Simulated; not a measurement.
# Calculations on C2H3NO2

### Relaxation

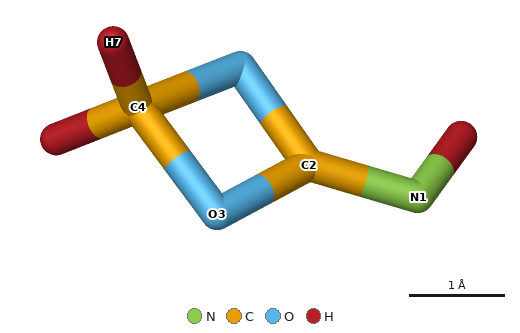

This is the input geometry for a relaxation of C2H3NO2. The picture is a stick view, seen at a tilt.

The run was meant to prepare an end point of a later path (torsion) calculation, from a guessed geometry; whether the relaxed structure still is that end point isn't judged here.

Computed with RKS B3LYP-D4/def2-SVP.

The input:
```yaml
crystal:
  periodic: [false, false, false]
  atoms:
    - { symbol: "N", position_ang: [-0.5012, 1.8847, -0.182] }
    - { symbol: C, position_ang: [-0.1845, 0.7124, -0.1544] }
    - { symbol: O, position_ang: [0.3671, -0.0869, -1.0641] }
    - { symbol: C, position_ang: [0.4494, -1.1275, -0.0768] }
    - { symbol: O, position_ang: [-0.2444, -0.2071, 0.8018] }
    - { symbol: H, position_ang: [-0.9544, 2.173, 0.7178] }
    - { symbol: H, position_ang: [1.3961, -1.4507, 0.2558] }
    - { symbol: H, position_ang: [-0.236, -1.9549, -0.3539] }
basis:
  gaussian: { orbitals: def2-SVP }
hamiltonian:
  xc: b3lyp
  dispersion: d4
relax:
  f_tol: 0.015
  max_steps: 40
```

Launched with:
```bash
dft run input.yaml --threads 1 --pin off --max-ram 2048MiB --backend cpu --events-out ev --progress --plain --runs-dir out
```

Question: Predict the outcome.

Answer: O5 moves most after the best rigid fit: 0.088 Å. Largest moves by element: O 0.088 Å, H 0.078 Å, C 0.049 Å, N 0.039 Å. Near-neighbour distances that change, for instance: C2–O5 1.328 → 1.381 Å, C4–H7 1.054 → 1.103 Å, C2–O3 1.331 → 1.371 Å, N1–C2 1.215 → 1.243 Å. Bond angles that change, for instance: O3–C4–H7 119.4° → 113.1°, O3–C4–O5 85.9° → 90.9°, O3–C4–H8 109.5° → 113.1°. Over 5 geometry steps the energy falls by 32.1 kJ/mol. The largest force component goes from 3.7 to 0.0046 eV/Å.

History of the run:

```
step  E − E(0), kJ/mol  largest force component, eV/Å
   0              0.00                         3.7202
   1            -28.12                         1.0247
   2            -31.49                         0.4641
   3            -31.84                         0.2145
   4            -32.07                         0.1087
   5            -32.10                         0.0046
```

The structure at the end:

```xyz
8

N    -0.5368    1.8989   -0.1898
C    -0.1812    0.7101   -0.1132
O     0.4161   -0.0851   -1.0561
C     0.4008   -1.1279   -0.0847
O    -0.2215   -0.2627    0.8662
H    -0.9584    2.2378    0.6750
H     1.4103   -1.4488    0.2211
H    -0.2372   -1.9792   -0.3743
```

After the run, drawn alike:

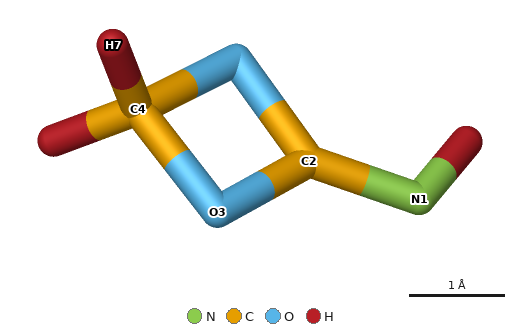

### Relaxation

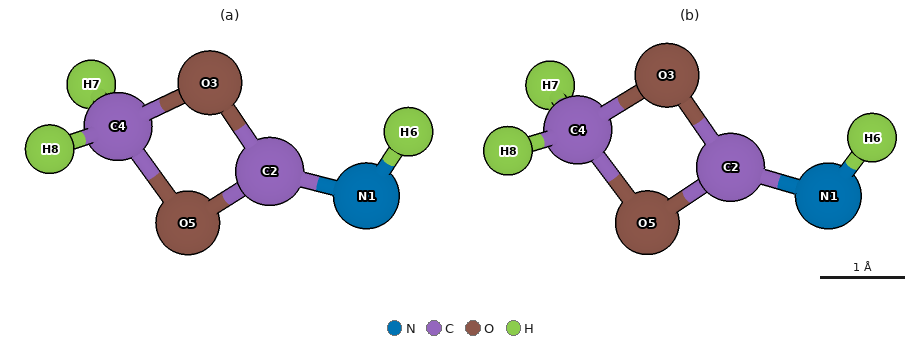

The structure of C₂H₃NO₂ before (left) and after (right) a relaxation, at one scale.

Style: ball-and-stick. Shown from a free direction.

The run was meant to prepare an end point of a later path (torsion) calculation, from a guessed geometry; whether the relaxed structure still is that end point isn't judged here.

Level of theory: RKS B3LYP-D4/def2-SVP.

The input:
```yaml
crystal:
  periodic: [false, false, false]
  atoms:
    - { symbol: "N", position_ang: [-0.5012, 1.8847, -0.182] }
    - { symbol: C, position_ang: [-0.1845, 0.7124, -0.1544] }
    - { symbol: O, position_ang: [-0.2696, -0.21511, 0.79596] }
    - { symbol: C, position_ang: [0.19472, -1.19788, -0.14371] }
    - { symbol: O, position_ang: [0.34137, -0.09292, -1.06999] }
    - { symbol: H, position_ang: [-0.9544, 2.173, 0.7178] }
    - { symbol: H, position_ang: [-0.45665, -1.96786, -0.45057] }
    - { symbol: H, position_ang: [1.20007, -1.55481, 0.16128] }
basis:
  gaussian: { orbitals: def2-SVP }
hamiltonian:
  xc: b3lyp
  dispersion: d4
relax:
  f_tol: 0.015
  max_steps: 40
```

Run as
```bash
dft run input.yaml --threads 1 --pin off --max-ram 2048MiB --backend cpu --events-out ev --progress --plain --runs-dir out
```

> Describe what moved and what it gained.

O3 moves most after the best rigid fit: 0.11 Å. Largest moves by element: O 0.11 Å, H 0.09 Å, C 0.05 Å, N 0.02 Å. Some distances before and after: C2–O3 1.331 → 1.381 Å, C4–H7 1.054 → 1.102 Å, C2–O5 1.328 → 1.371 Å, N1–C2 1.215 → 1.243 Å. Among the angles between lasting bonds that change: O3–C4–H7 119.4° → 113.0°, O3–C4–O5 85.9° → 90.9°, O3–C4–H8 109.5° → 113.0°. Over 5 geometry steps the energy falls by 32.3 kJ/mol. The largest force component goes from 3.2 to 0.0061 eV/Å. Cost: 18 s on 1 thread of Arm Neoverse V2, on a shared host, peak memory 0.16 GiB.

### Path

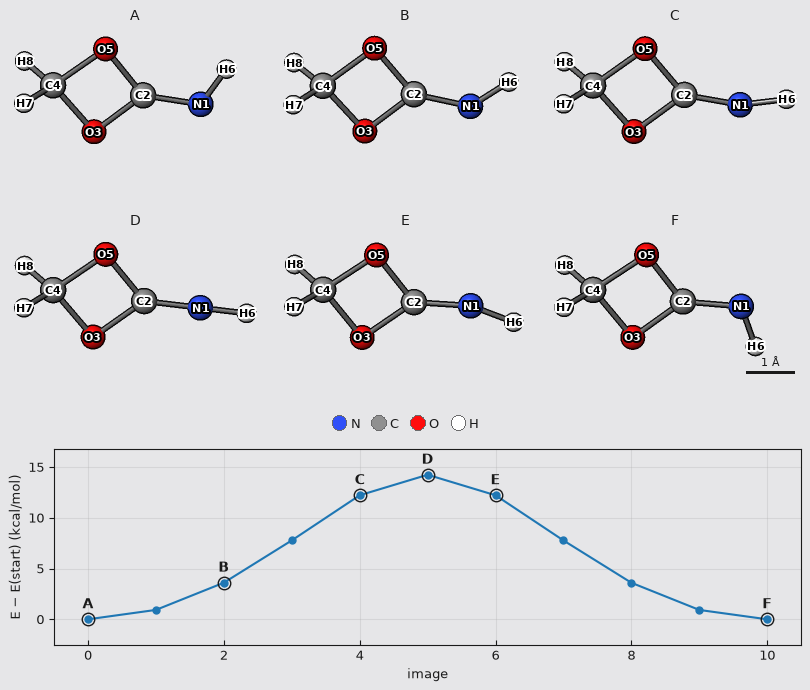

A nudged-elastic-band calculation for C$_{2}$H$_{3}$NO$_{2}$. Images are numbered from 0 (start) to 10 (end). Frames A to F are images 0, 2, 4, 5, 6, 10. Style: ball-and-stick. Shown at a tilt.

Level of theory: RKS B3LYP-D4/def2-SVP. Set-up: 9 movable images; climbing image; force threshold 0.05 eV/Å; iteration limit 36; starting path by image-dependent pair potential.

What happens along the path, and what is the barrier?

The barrier is about 14.2 kcal/mol in both directions, with image 5 at the top; the ends have the same energy. The motion is an in-plane inversion: the angle C2–N1–H6 opens from 113° to 180° on the way and closes on the other side (113° at the end). No bond forms or breaks between the ends. Among the angles between lasting bonds that change up to the highest image: C2–N1–H6 112.6° → 180.0°, N1–C2–O3 129.6° → 133.3°. The band is converged. At the top, the vibrational analysis gives one imaginary mode (800i cm⁻¹), as a transition state must have.

Cost: 2.6 min on 1 thread of Arm Neoverse V2, with other jobs on the host, peak memory 0.16 GiB.
